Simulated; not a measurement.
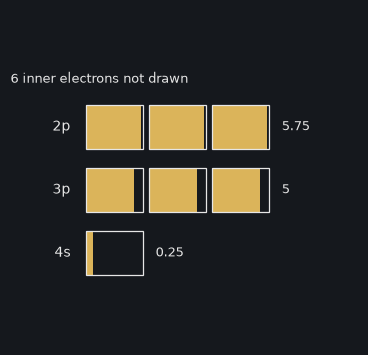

**Figure 1.** The outer shells as the input fills them: a box for each of the 2l + 1 orbitals, shaded by the share of the shell that is filled, with the electron count at the right.

# Atomic calculation for Ar⁺

- system: the Ar⁺ ion in the configuration [He] 2s2 2p5.75 3s2 3p5 4s0.25 (open shells shared over both j by 2j + 1).
- method: Dirac Kohn-Sham, LDA (Slater exchange, Perdew-Wang correlation), spin-unpolarised, spherical densities, finite nucleus (the in-house radial solver)

### Input
```
Z 18
configuration [He] 2s2 2p5.75 3s2 3p5 4s0.25
relativity Dirac
functional lda,pw
spin unpolarised
j_filling average
nucleus finite rms 3.4274 fm
c 137.035999084
```

Energies in input and log are in hartree, lengths in bohr (the nuclear radius in fm).

Launched within a batch (the task file carries these settings):
```bash
python <driver script> task.json out
```

### The program's output
```
1s1/2   1   2.0000        -115.26913948
2s1/2   1   2.0000         -11.68469015
2p1/2   1   1.9167          -9.33525050
2p3/2   1   3.8333          -9.25207978
3s1/2   1   2.0000          -1.43519849
3p1/2   1   1.6667          -0.90048698
3p3/2   1   3.3333          -0.89253065
4s1/2   1   0.2500          -0.25183694
Etot -524.9965486353623
Ekin 527.8358916154089
Encl -1243.7786423524983
Eh 219.54097759945626
Exc -28.594775497729113
err 2.448570930381732e-10
it 14
```

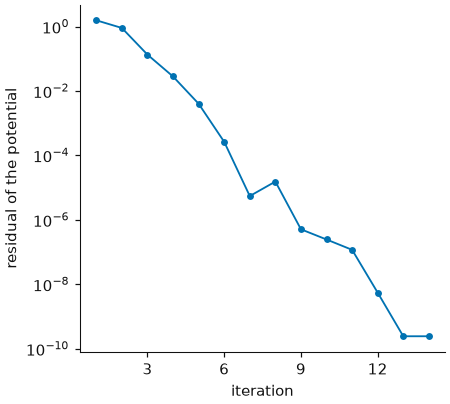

**Figure 2.** Convergence: residual of the potential against the iteration. The residual comes down, with one marked jump up, by a factor of about 3, at step 8. It goes from 1.6 to 2.4×10⁻¹⁰ in 14 steps.

### Orbitals

| orbital | occupation | energy (eV) | ⟨r⟩ (bohr) | outer maximum (bohr) |
| --- | --- | --- | --- | --- |
| 1s | 2 | −3136.6 | 0.08593 | 0.0562 |
| 2s | 2 | −317.957 | 0.4133 | 0.339 |
| 2p1/2 | 1.917 | −254.025 | 0.3728 | 0.278 |
| 2p3/2 | 3.833 | −251.762 | 0.3752 | 0.280 |
| 3s | 2 | −39.054 | 1.345 | 1.15 |
| 3p1/2 | 1.667 | −24.503 | 1.504 | 1.23 |
| 3p3/2 | 3.333 | −24.287 | 1.512 | 1.23 |
| 4s | 0.25 | −6.853 | 4.177 | 3.62 |

### Slater integrals of the outer shells (hartree)

| integral | value |
| --- | --- |
| F0(4s1/2,4s1/2) | 0.2156 |
| F0(4s1/2,3p3/2) | 0.2749 |
| G1(4s1/2,3p3/2) | 0.0209 |
| F0(4s1/2,3p1/2) | 0.2751 |
| G1(4s1/2,3p1/2) | 0.0207 |
| F0(4s1/2,3s1/2) | 0.2780 |
| G0(4s1/2,3s1/2) | 0.0137 |
| F0(3p3/2,3p3/2) | 0.5989 |
| F2(3p3/2,3p3/2) | 0.2989 |
| F0(3p3/2,3p1/2) | 0.6005 |
| F2(3p3/2,3p1/2) | 0.2997 |
| G0(3p3/2,3p1/2) | 0.6002 |
| G2(3p3/2,3p1/2) | 0.2996 |
| F0(3p3/2,3s1/2) | 0.6318 |

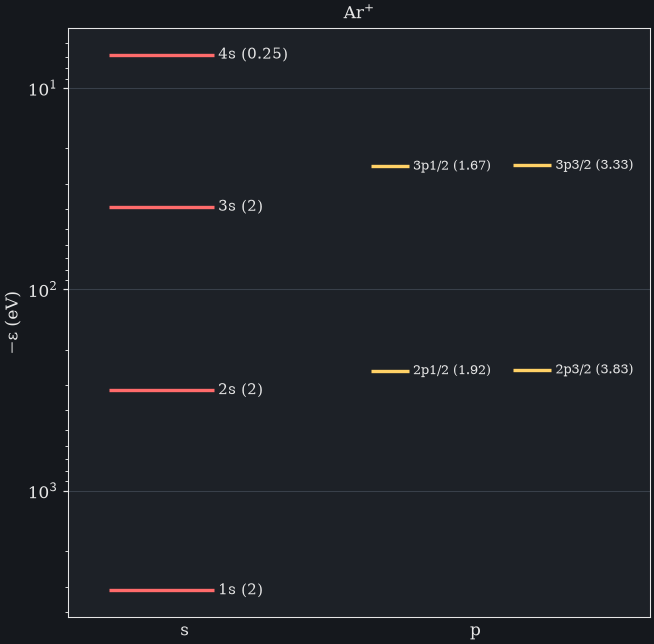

**Figure 3.** All occupied levels, on a logarithmic scale of binding energy, are drawn (occupations in brackets, the lower j at the left of each column). The highest occupied level is 4s at −6.85 eV. The highest 6 occupied levels, from the top down, are 4s (−6.85 eV), 3p3/2 (−24.3 eV), 3p1/2 (−24.5 eV), 3s (−39.1 eV), 2p3/2 (−251.8 eV), 2p1/2 (−254.0 eV). Spin-orbit splittings: 3p 0.217 eV, 2p 2.26 eV. The open 2p shell lies under a filled one.

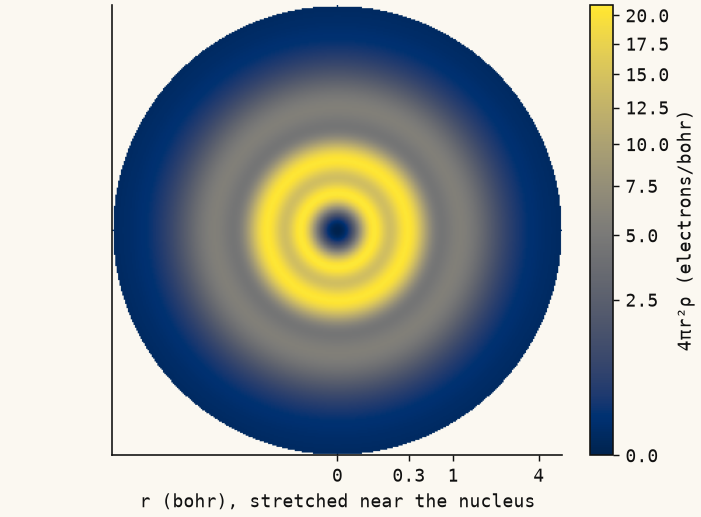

**Figure 4.** The radial density 4πr²ρ as a disc about the nucleus, with the radius drawn as r to the power 0.4. There are 3 maxima, at r = 0.0585, 0.290 and 1.16 bohr, parted by minima at 0.142 and 0.787 bohr, inside which lie 2.2 and 10.1 electrons. The configuration has 4 principal shells, so not every shell has a maximum of its own.

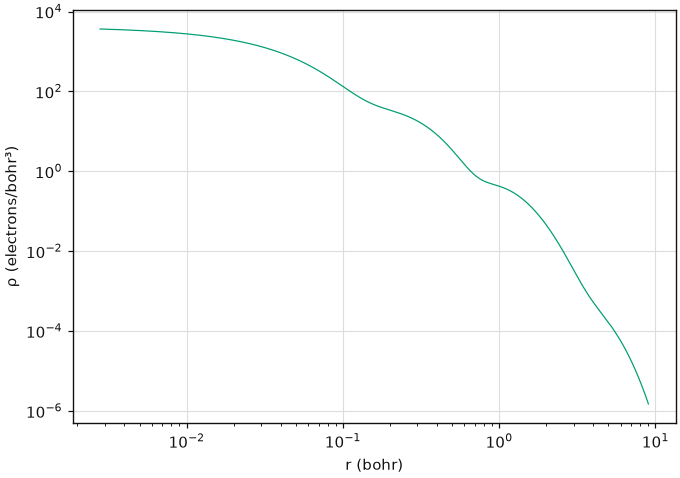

**Figure 5.** The electron density ρ(r) on a logarithmic scale. The density falls from 3700 electrons/bohr³ at the inner end (r = 0.0028 bohr) to 0.001 at r = 3.59 bohr, a common measure of the size of an atom or ion. The highest occupied orbital, 4s (⟨r⟩ = 4.18 bohr, −6.85 eV), is also the most diffuse and sets the fall-off far out: over the last part drawn ln ρ falls by 1.2 per bohr, against 2√(−2ε) = 1.4 for the pure exponential. The steps in the slope mark the shells; the radial density has its minima at 0.14 and 0.79 bohr.

### Summary

| quantity | value |
| --- | --- |
| outcome | converged |
| total energy | −524.996549 hartree |
| kinetic energy | 527.835892 hartree |
| electron–nucleus energy | −1243.7786 hartree |
| Hartree energy | 219.540978 hartree |
| exchange–correlation energy | −28.594775 hartree |
| radius at density 0.001 e/bohr³ | 3.59 bohr |
| SCF iterations | 14 |
| hardware | 1 thread of Arm Neoverse V2, 23 GiB of memory available, shared host |

The run behind this needed 0.06 s (wall time) on one thread of Arm Neoverse V2. The machine was shared, so the time is rough.
